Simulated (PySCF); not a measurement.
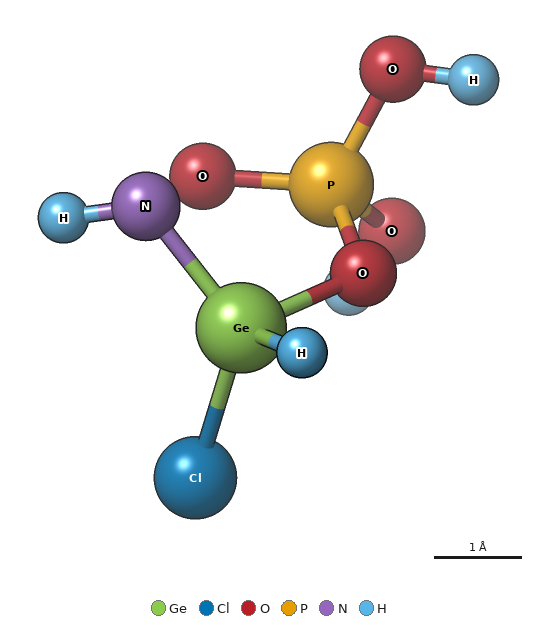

The starting structure (ball-and-stick view, seen at a tilt). Sticks mark near contacts. Bond lengths as drawn: Cl–Ge 2.10 Å, Ge–H 1.54 Å, Ge–N 1.79 Å, Ge–O 1.80 Å, H–N 1.01 Å, H–O 0.96 Å and O–P 1.50 to 1.59 Å.

## Geometry relaxation of GePNH$_{4}$ClO$_{4}$

GePNH$_{4}$ClO$_{4}$, multiplicity 2, SMILES [NH][GeH]([Cl])[O]P(=O)(O)O, computed with PBE0-D3(BJ)/def2-SVP geometry optimisation, gas phase (PySCF 2.14.0).

### Input
```
{"job": {"xc": "PBE0", "basis": "def2-SVP", "d3": "d3bj", "grid": 2, "kind": "geom", "shake": 0.01}, "charge": 0, "multiplicity": 2}
Ge    -1.644993     0.334961     0.446344
Cl    -2.523063    -1.545364     0.147547
O      0.006098    -0.046721     1.040322
P      1.098107    -0.169588    -0.113631
O      0.447437    -0.066568    -1.460654
O      1.801795    -1.555504     0.111572
O      2.205945     0.876073     0.160551
N     -1.295937     1.377715    -0.967007
H     -2.165451     1.053324     1.704214
H      1.320477    -2.289090    -0.267819
H      2.528836     0.829273     1.061738
H     -1.740761     1.173903    -1.846177
```

The first line tells a small driver script what to run in PySCF; the rest is the geometry in Å.

Run on 1 CPU thread, shared host.

Launch command:
```bash
OMP_NUM_THREADS=1 python <driver script> task.json out
```

### The program's output
```
step   0  E = -3235.01266265  max force = 0.049351
step   1  E = -3235.02437882  max force = 0.006948
step   2  E = -3235.02544728  max force = 0.007590
step   3  E = -3235.02618455  max force = 0.003091
step   4  E = -3235.02661331  max force = 0.002748
step   5  E = -3235.02694054  max force = 0.003806
step   6  E = -3235.02777630  max force = 0.006003
step   7  E = -3235.02671839  max force = 0.012896
step   8  E = -3235.02994586  max force = 0.006097
step   9  E = -3235.03049301  max force = 0.003493
step  10  E = -3235.03069968  max force = 0.001770
step  11  E = -3235.03079084  max force = 0.001397
step  12  E = -3235.03083694  max force = 0.001116
step  13  E = -3235.03093488  max force = 0.001551
step  14  E = -3235.03100556  max force = 0.001488
step  15  E = -3235.03106564  max force = 0.001245
step  16  E = -3235.03110294  max force = 0.000958
step  17  E = -3235.03110918  max force = 0.000667
step  18  E = -3235.03111940  max force = 0.000314
optimisation converged
```

### Trajectory as extended XYZ (Å, eV, eV/Å), 18 of the 19 frames kept, from step=0 to step=18
```
12
Properties=species:S:1:pos:R:3:forces:R:3 step=0 energy=-88029.17834
Ge   -1.6450    0.3350    0.4463    0.0250   0.9693   0.7657
Cl   -2.5231   -1.5454    0.1475   -0.6032  -0.9829  -0.1734
O     0.0061   -0.0467    1.0403    0.8880  -0.0481   0.3255
P     1.0981   -0.1696   -0.1136   -2.5378  -0.5088  -1.7608
O     0.4474   -0.0666   -1.4607    0.6247  -0.1994   0.2317
O     1.8018   -1.5555    0.1116    1.1904  -0.6751   0.6530
O     2.2060    0.8761    0.1605    1.1022   0.9668   0.2458
N    -1.2959    1.3777   -0.9670   -0.1072   1.1700   0.5016
H    -2.1654    1.0533    1.7042   -0.2960  -0.1022  -0.2995
H     1.3205   -2.2891   -0.2678   -0.3013  -0.3384  -0.2058
H     2.5288    0.8293    1.0617    0.2942   0.1595   0.4028
H    -1.7408    1.1739   -1.8462   -0.2791  -0.4108  -0.6866
12
Properties=species:S:1:pos:R:3:forces:R:3 step=1 energy=-88029.49716
Ge   -1.6488    0.3746    0.4693    0.3573  -0.2770   0.2125
Cl   -2.5850   -1.5442    0.0910    0.0583   0.2287   0.0038
O     0.0468   -0.0442    1.0202   -0.3040   0.1529  -0.1489
P     1.1171   -0.2147   -0.1596    0.2018  -0.2042   0.1547
O     0.5030   -0.1376   -1.5033    0.0122   0.0367  -0.2077
O     1.8696   -1.6003    0.1621    0.0310   0.0778   0.0664
O     2.2659    0.8541    0.1366   -0.0973  -0.0564  -0.0207
N    -1.3863    1.5163   -0.9265   -0.2114   0.2880   0.0315
H    -2.2813    1.0471    1.6856   -0.0599  -0.0555  -0.0226
H     1.3863   -2.3532   -0.2021   -0.0149   0.0001   0.0019
H     2.5930    0.8401    1.0463   -0.0555  -0.0375  -0.0592
H    -1.8415    1.2336   -1.8027    0.0825  -0.1534  -0.0118
12
Properties=species:S:1:pos:R:3:forces:R:3 step=2 energy=-88029.52623
Ge   -1.6452    0.3921    0.4687    0.2832  -0.3903   0.2505
Cl   -2.5404   -1.4935   -0.0828   -0.0247   0.1346  -0.0140
O     0.0510   -0.0338    0.9761   -0.3101   0.1647  -0.0814
P     1.1252   -0.2848   -0.1887    0.0765  -0.2265  -0.3435
O     0.5319   -0.3439   -1.5453   -0.0245   0.1823   0.2455
O     1.9161   -1.6065    0.2745   -0.0230   0.0138   0.0772
O     2.2400    0.8358    0.0154   -0.0177   0.0507   0.0086
N    -1.4619    1.6724   -0.8180    0.0077   0.1793  -0.1011
H    -2.3181    0.9290    1.7283    0.0011  -0.0014   0.0010
H     1.4570   -2.4057   -0.0152    0.0006   0.0005   0.0012
H     2.5513    0.9063    0.9266    0.0014   0.0008   0.0055
H    -1.8680    1.4041   -1.7227    0.0295  -0.1084  -0.0496
12
Properties=species:S:1:pos:R:3:forces:R:3 step=3 energy=-88029.54629
Ge   -1.6325    0.3867    0.4830    0.0265  -0.0819   0.0958
Cl   -2.5434   -1.4872   -0.0588   -0.0482  -0.0110  -0.0330
O     0.0560   -0.0223    0.9790   -0.0976   0.0289   0.0449
P     1.1244   -0.2687   -0.1932    0.0535  -0.0048  -0.1590
O     0.5157   -0.2724   -1.5422    0.0203   0.0088   0.1057
O     1.8988   -1.6059    0.2524   -0.0413   0.0381  -0.0310
O     2.2443    0.8419    0.0326    0.0292   0.0006  -0.0068
N    -1.4627    1.6487   -0.8314   -0.0465   0.1129  -0.0530
H    -2.3155    0.9335    1.7325    0.0250   0.0006   0.0195
H     1.4288   -2.3953   -0.0466    0.0035  -0.0223   0.0084
H     2.5567    0.8882    0.9446    0.0194   0.0081   0.0211
H    -1.8317    1.3243   -1.7351    0.0563  -0.0780  -0.0126
12
Properties=species:S:1:pos:R:3:forces:R:3 step=4 energy=-88029.55796
Ge   -1.6327    0.3814    0.5005   -0.1249   0.1413  -0.0307
Cl   -2.5525   -1.4930   -0.0203   -0.0308  -0.0798  -0.0265
O     0.0582    0.0002    0.9829    0.1245  -0.0312   0.0383
P     1.1272   -0.2319   -0.1965    0.0148   0.0465   0.0640
O     0.5148   -0.1769   -1.5403    0.0156  -0.0493  -0.0547
O     1.8675   -1.5979    0.2139   -0.0081  -0.0077  -0.0602
O     2.2731    0.8450    0.0617   -0.0190  -0.0186   0.0192
N    -1.4866    1.6135   -0.8535   -0.1060   0.0332   0.0151
H    -2.3152    0.9408    1.7448    0.0395  -0.0062   0.0166
H     1.3800   -2.3716   -0.0992    0.0051   0.0023   0.0154
H     2.5894    0.8555    0.9739    0.0155   0.0007   0.0027
H    -1.7844    1.2065   -1.7512    0.0737  -0.0311   0.0009
12
Properties=species:S:1:pos:R:3:forces:R:3 step=5 energy=-88029.56686
Ge   -1.6401    0.3807    0.5147   -0.1337   0.1957  -0.0921
Cl   -2.5504   -1.5033    0.0033   -0.0059  -0.0776  -0.0105
O     0.0609    0.0262    0.9781    0.1791  -0.0605  -0.0034
P     1.1310   -0.2043   -0.2041   -0.0457   0.0692   0.1839
O     0.5233   -0.1123   -1.5467    0.0193  -0.0598  -0.1121
O     1.8441   -1.5899    0.1849    0.0191  -0.0265  -0.0552
O     2.2941    0.8469    0.0804   -0.0169  -0.0175   0.0204
N    -1.5358    1.5964   -0.8644   -0.1247  -0.0333   0.0587
H    -2.3126    0.9344    1.7662    0.0344  -0.0024   0.0124
H     1.3416   -2.3524   -0.1317   -0.0024   0.0105   0.0105
H     2.6129    0.8307    0.9921    0.0050  -0.0059  -0.0124
H    -1.7302    1.1183   -1.7561    0.0725   0.0082  -0.0001
12
Properties=species:S:1:pos:R:3:forces:R:3 step=6 energy=-88029.58961
Ge   -1.6678    0.3749    0.5391   -0.1106   0.1937  -0.1618
Cl   -2.5142   -1.5544    0.0617    0.0455  -0.0078   0.0160
O     0.0631    0.1033    0.9516    0.2138  -0.0755  -0.1047
P     1.1406   -0.1415   -0.2262   -0.1305   0.0633   0.3087
O     0.5645    0.0154   -1.5746    0.0038  -0.0430  -0.1623
O     1.7860   -1.5670    0.1303    0.0601  -0.0600  -0.0146
O     2.3415    0.8474    0.1145   -0.0067   0.0014   0.0111
N    -1.7081    1.5454   -0.8932   -0.1205  -0.1430   0.1690
H    -2.3096    0.9042    1.8146    0.0058   0.0097   0.0018
H     1.2452   -2.3028   -0.1857   -0.0185   0.0171  -0.0052
H     2.6599    0.7738    1.0237   -0.0086  -0.0124  -0.0226
H    -1.5624    0.9728   -1.7393    0.0664   0.0565  -0.0356
12
Properties=species:S:1:pos:R:3:forces:R:3 step=7 energy=-88029.56082
Ge   -1.7263    0.2904    0.5301   -0.2570  -0.1821  -0.3757
Cl   -2.2874   -1.7915    0.2592    0.1921   0.2303   0.0493
O     0.0574    0.3316    0.7869    0.1746  -0.1057  -0.2076
P     1.1951   -0.0339   -0.3098   -0.3132   0.0278   0.5791
O     0.7732    0.1716   -1.7031   -0.2441   0.1734  -0.2727
O     1.6591   -1.5144    0.0914    0.1268  -0.1412   0.1002
O     2.4462    0.8284    0.1576    0.0766   0.0584  -0.0165
N    -2.2422    1.1431   -1.0516    0.5054  -0.1932   0.6632
H    -2.2941    0.8187    1.8348   -0.0754   0.0621   0.0700
H     1.0329   -2.1971   -0.1817   -0.0589   0.0160  -0.0408
H     2.7212    0.6678    1.0698   -0.0404  -0.0276  -0.0383
H    -1.2965    1.2567   -1.4667   -0.0865   0.0819  -0.5102
12
Properties=species:S:1:pos:R:3:forces:R:3 step=8 energy=-88029.64864
Ge   -1.7073    0.3340    0.5543   -0.0574   0.1254  -0.2727
Cl   -2.3561   -1.6981    0.1844    0.0562   0.1035   0.0086
O     0.0602    0.2353    0.9007    0.2352  -0.0573  -0.0805
P     1.1442   -0.0587   -0.2578   -0.1862  -0.0024   0.3135
O     0.6143    0.1590   -1.6174    0.0352   0.0098  -0.1599
O     1.6886   -1.5317    0.0736    0.0788  -0.0480   0.0184
O     2.3958    0.8410    0.1373   -0.0065   0.0143  -0.0370
N    -1.9871    1.3538   -0.9673   -0.1843  -0.1233   0.2737
H    -2.3223    0.8569    1.8459   -0.0238  -0.0014  -0.0422
H     1.0829   -2.2239   -0.2223   -0.0341   0.0106  -0.0147
H     2.7145    0.6936    1.0371   -0.0115  -0.0186  -0.0097
H    -1.2889    1.0103   -1.6519    0.0985  -0.0125   0.0025
12
Properties=species:S:1:pos:R:3:forces:R:3 step=10 energy=-88029.66915
Ge   -1.7023    0.3120    0.5452    0.0233  -0.0170   0.0035
Cl   -2.1742   -1.7693    0.2217    0.0070  -0.0238  -0.0010
O     0.0752    0.3220    0.8851   -0.0183   0.0283   0.0718
P     1.1467   -0.0227   -0.2602   -0.0270  -0.0357  -0.0910
O     0.6400    0.2228   -1.6277    0.0020   0.0241   0.0382
O     1.6231   -1.5221    0.0665    0.0227  -0.0079   0.0092
O     2.4377    0.8177    0.1361    0.0041   0.0167   0.0151
N    -2.1239    1.2004   -1.0056    0.0904   0.0363  -0.0344
H    -2.3540    0.8258    1.8203   -0.0061  -0.0012   0.0101
H     0.9664   -2.1759   -0.2100   -0.0214   0.0005   0.0028
H     2.7622    0.6305    1.0263    0.0085  -0.0090  -0.0021
H    -1.2581    1.1302   -1.5808   -0.0853  -0.0114  -0.0224
12
Properties=species:S:1:pos:R:3:forces:R:3 step=11 energy=-88029.67164
Ge   -1.6980    0.3187    0.5456    0.0317   0.0007   0.0264
Cl   -2.1801   -1.7594    0.2148    0.0033  -0.0247  -0.0102
O     0.0785    0.3164    0.8948   -0.0407   0.0326   0.0426
P     1.1465   -0.0240   -0.2555    0.0037  -0.0167  -0.0718
O     0.6369    0.2284   -1.6205    0.0046   0.0033   0.0270
O     1.6227   -1.5250    0.0648    0.0081  -0.0101  -0.0044
O     2.4395    0.8140    0.1402   -0.0008   0.0114   0.0155
N    -2.1099    1.2245   -0.9978    0.0243   0.0154  -0.0351
H    -2.3531    0.8301    1.8200   -0.0011  -0.0030   0.0071
H     0.9636   -2.1757   -0.2142   -0.0123  -0.0023   0.0082
H     2.7662    0.6234    1.0289    0.0075  -0.0083  -0.0043
H    -1.2738    1.1001   -1.6044   -0.0285   0.0017  -0.0009
12
Properties=species:S:1:pos:R:3:forces:R:3 step=12 energy=-88029.67289
Ge   -1.6922    0.3197    0.5447    0.0284   0.0058   0.0239
Cl   -2.1491   -1.7640    0.2072   -0.0053  -0.0263  -0.0106
O     0.0828    0.3284    0.9000   -0.0466   0.0464   0.0274
P     1.1461   -0.0192   -0.2530    0.0316  -0.0261  -0.0574
O     0.6358    0.2404   -1.6162    0.0056   0.0021   0.0177
O     1.6079   -1.5257    0.0650    0.0037   0.0019  -0.0145
O     2.4479    0.8063    0.1412   -0.0112   0.0034   0.0126
N    -2.1143    1.2245   -0.9972   -0.0015   0.0153  -0.0164
H    -2.3554    0.8216    1.8191   -0.0010  -0.0063  -0.0005
H     0.9365   -2.1674   -0.2063   -0.0089  -0.0015   0.0128
H     2.7790    0.6058    1.0261    0.0074  -0.0092  -0.0035
H    -1.2861    1.1011   -1.6136   -0.0020  -0.0054   0.0083
12
Properties=species:S:1:pos:R:3:forces:R:3 step=13 energy=-88029.67556
Ge   -1.6762    0.3201    0.5420    0.0092   0.0071   0.0242
Cl   -2.0534   -1.7807    0.1875   -0.0220  -0.0288  -0.0053
O     0.0947    0.3731    0.9074   -0.0431   0.0597  -0.0177
P     1.1469   -0.0020   -0.2503    0.0797  -0.0403  -0.0070
O     0.6404    0.2809   -1.6097    0.0002   0.0035  -0.0031
O     1.5590   -1.5243    0.0642    0.0009   0.0335  -0.0346
O     2.4750    0.7805    0.1445   -0.0281  -0.0063   0.0061
N    -2.1343    1.2131   -0.9974   -0.0378   0.0189   0.0204
H    -2.3631    0.7912    1.8156   -0.0032  -0.0123  -0.0054
H     0.8487   -2.1363   -0.1775   -0.0096  -0.0062   0.0210
H     2.8161    0.5456    1.0171    0.0067  -0.0114  -0.0016
H    -1.3150    1.1102   -1.6266    0.0470  -0.0174   0.0030
12
Properties=species:S:1:pos:R:3:forces:R:3 step=14 energy=-88029.67748
Ge   -1.6631    0.3189    0.5406   -0.0089   0.0093   0.0183
Cl   -1.9733   -1.7960    0.1759   -0.0315  -0.0208   0.0027
O     0.1040    0.4182    0.9065   -0.0244   0.0423  -0.0515
P     1.1501    0.0165   -0.2520    0.0765  -0.0396   0.0363
O     0.6525    0.3234   -1.6089   -0.0038   0.0073  -0.0179
O     1.5120   -1.5193    0.0592    0.0120   0.0491  -0.0401
O     2.5005    0.7552    0.1500   -0.0313  -0.0057   0.0012
N    -2.1520    1.1979   -0.9982   -0.0426   0.0114   0.0390
H    -2.3684    0.7613    1.8144   -0.0034  -0.0148  -0.0077
H     0.7651   -2.1009   -0.1480   -0.0115  -0.0090   0.0235
H     2.8468    0.4830    1.0096    0.0055  -0.0124  -0.0006
H    -1.3353    1.1134   -1.6325    0.0632  -0.0171  -0.0031
12
Properties=species:S:1:pos:R:3:forces:R:3 step=15 energy=-88029.67911
Ge   -1.6613    0.3168    0.5421   -0.0292   0.0004  -0.0063
Cl   -1.9620   -1.8029    0.1771   -0.0101   0.0107   0.0088
O     0.1049    0.4353    0.8995    0.0129  -0.0041  -0.0596
P     1.1532    0.0253   -0.2572    0.0176  -0.0012   0.0640
O     0.6614    0.3443   -1.6133    0.0018   0.0030  -0.0240
O     1.4981   -1.5143    0.0509    0.0018   0.0232  -0.0297
O     2.5093    0.7473    0.1537   -0.0189   0.0035  -0.0018
N    -2.1545    1.1924   -0.9982   -0.0213  -0.0004   0.0399
H    -2.3708    0.7490    1.8168   -0.0001  -0.0093  -0.0046
H     0.7360   -2.0850   -0.1322   -0.0023  -0.0047   0.0199
H     2.8575    0.4538    1.0055    0.0055  -0.0113  -0.0015
H    -1.3331    1.1096   -1.6279    0.0423  -0.0098  -0.0050
12
Properties=species:S:1:pos:R:3:forces:R:3 step=16 energy=-88029.68013
Ge   -1.6668    0.3143    0.5447   -0.0279  -0.0126  -0.0130
Cl   -1.9800   -1.8053    0.1850    0.0156   0.0260   0.0081
O     0.1008    0.4363    0.8905    0.0396  -0.0370  -0.0350
P     1.1541    0.0307   -0.2638   -0.0455   0.0307   0.0492
O     0.6669    0.3569   -1.6201    0.0098  -0.0009  -0.0114
O     1.4986   -1.5091    0.0390   -0.0071  -0.0201  -0.0084
O     2.5087    0.7492    0.1559    0.0013   0.0124   0.0015
N    -2.1468    1.1914   -0.9978    0.0041  -0.0036   0.0040
H    -2.3736    0.7454    1.8208    0.0020   0.0011   0.0024
H     0.7313   -2.0797   -0.1222    0.0056   0.0061   0.0110
H     2.8606    0.4391    1.0003    0.0049  -0.0075  -0.0054
H    -1.3150    1.1023   -1.6156   -0.0023   0.0054  -0.0030
12
Properties=species:S:1:pos:R:3:forces:R:3 step=17 energy=-88029.68030
Ge   -1.6662    0.3126    0.5445   -0.0041  -0.0058  -0.0014
Cl   -1.9600   -1.8104    0.1886    0.0049   0.0106   0.0046
O     0.1014    0.4464    0.8875    0.0146  -0.0295  -0.0140
P     1.1545    0.0381   -0.2654   -0.0343   0.0201   0.0129
O     0.6736    0.3748   -1.6215    0.0046   0.0000   0.0013
O     1.4854   -1.5057    0.0321    0.0073  -0.0154  -0.0006
O     2.5143    0.7431    0.1598    0.0056   0.0133   0.0072
N    -2.1515    1.1823   -0.9999    0.0115   0.0014  -0.0107
H    -2.3753    0.7380    1.8211    0.0003   0.0037   0.0010
H     0.7079   -2.0668   -0.1125   -0.0001   0.0023   0.0057
H     2.8697    0.4150    0.9959    0.0034  -0.0062  -0.0066
H    -1.3151    1.1042   -1.6136   -0.0137   0.0053   0.0005
12
Properties=species:S:1:pos:R:3:forces:R:3 step=18 energy=-88029.68058
Ge   -1.6688    0.3122    0.5442    0.0114   0.0038  -0.0027
Cl   -1.9660   -1.8094    0.1896    0.0009  -0.0019   0.0001
O     0.0997    0.4398    0.8876   -0.0073  -0.0162   0.0084
P     1.1536    0.0380   -0.2650   -0.0133   0.0096  -0.0144
O     0.6730    0.3769   -1.6208    0.0011  -0.0006   0.0043
O     1.4895   -1.5057    0.0289    0.0102  -0.0080   0.0035
O     2.5121    0.7456    0.1608    0.0029   0.0094   0.0087
N    -2.1505    1.1841   -1.0001    0.0084   0.0015  -0.0078
H    -2.3759    0.7396    1.8213   -0.0005   0.0047  -0.0007
H     0.7123   -2.0685   -0.1097   -0.0042   0.0012   0.0023
H     2.8727    0.4113    0.9922    0.0035  -0.0059  -0.0051
H    -1.3129    1.1078   -1.6124   -0.0131   0.0023   0.0034
```

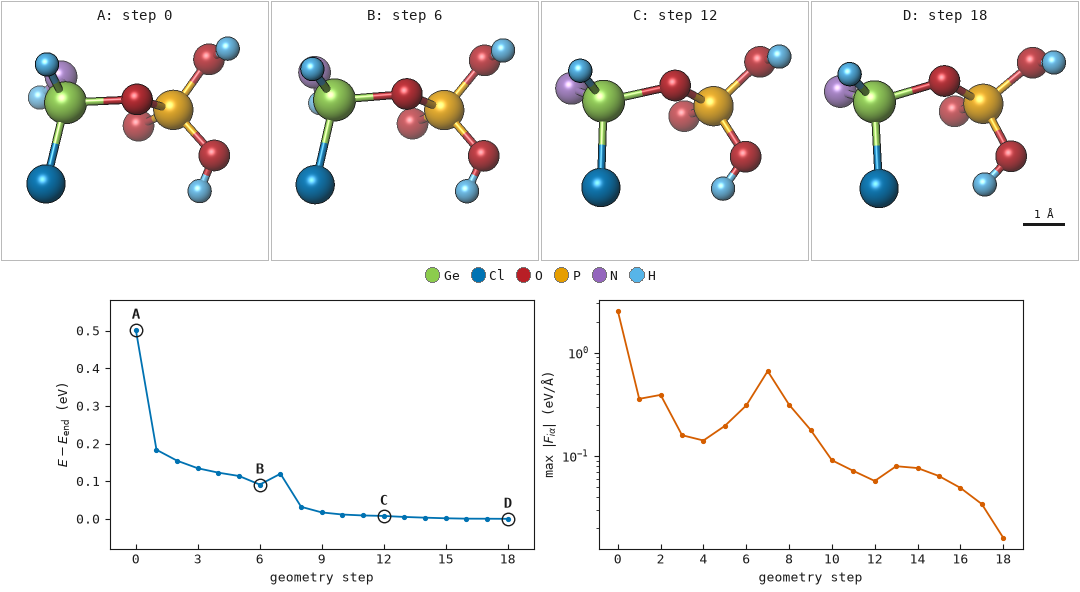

Frames of the relaxation (ball-and-stick view, seen at a tilt) above the curves, on which the letters mark them (steps are counted from 0).

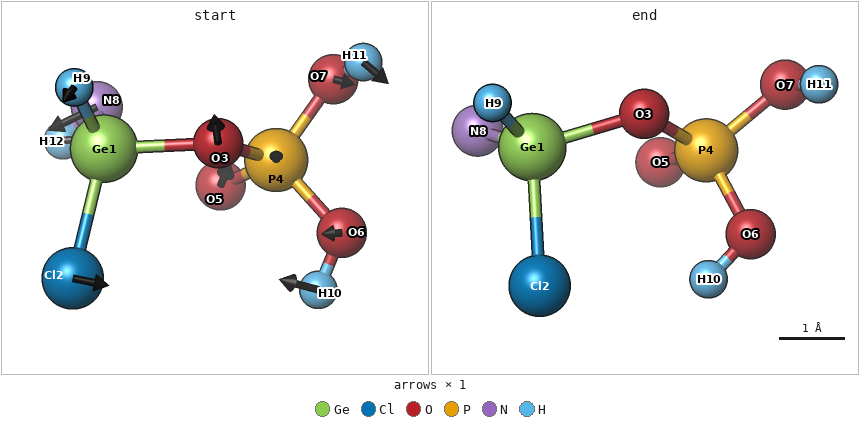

Before (left) and after (right) the relaxation, at one scale (ball-and-stick view, seen at a tilt). The black arrows give the displacements, at true length. The energy falls by 0.502 eV in 18 geometry steps. The largest force component goes from 2.5 to 0.016 eV/Å. The largest move after the best rigid fit is that of N8, 0.85 Å. By element the largest moves are N 0.85 Å, H 0.71 Å, Cl 0.58 Å, O 0.55 Å, P 0.23 Å, Ge 0.06 Å. Among the contacts that change: Ge1–Cl2 2.097 → 2.171 Å, Ge1–N8 1.791 → 1.838 Å, P4–O7 1.548 → 1.590 Å, P4–O6 1.571 → 1.607 Å. Among the angles that change: Ge1–N8–H12 119.0° → 104.4°, Cl2–Ge1–N8 119.4° → 106.9°, O3–Ge1–N8 101.9° → 112.5°. (Atoms are counted from 1 in the order of the input.)

### Summary

- outcome: converged
- total energy: −3235.031119 hartree
- ⟨S²⟩: 0.754
- dipole moment: 3.66 D
- point group: C1
- wall time: 9.5 min
- peak memory: 1 GiB

Hardware: one thread of Arm Neoverse V2. The machine was shared with other jobs.
